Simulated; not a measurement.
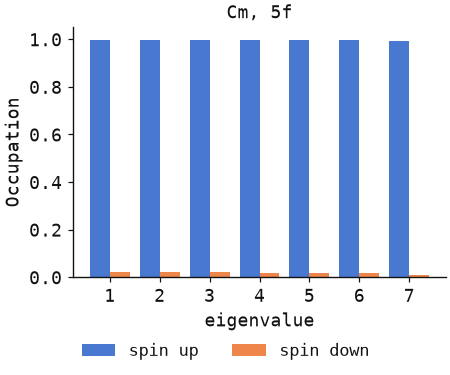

Eigenvalues of the local occupation matrix of the f shell (Löwdin-orthogonalised atomic projectors).

System: CmPt$_{2}$, space group Fd-3m, 6 atoms in the cell, MgCu2 type.

Level of theory: DFT r2SCAN + rVV10+U, scalar-relativistic, plane waves, PAW, Ueff = 2 eV on Cm f, spin-polarised, 6×6×6 k mesh, Gaussian smearing of 0.05 eV.

How many states of the shell are filled, counting eigenvalues over 0.6?

Counting eigenvalues over 0.6 as filled, Cm has 7 filled f states (f⁷), 7 up and 0 down; the eigenvalues sum to 7.1.

The run may have settled in a state above the lowest, so this need not be the ground state. The cell is at 8 GPa in this functional. Spin-orbit coupling is left out, which matters for Cm and Pt.

The run behind this (6 atoms in its input) took 9.7 s of wall time on 8 threads of Arm Neoverse V2, with a peak memory of 1.2 GiB. The host was shared, so the time is rough. The program was a development build.
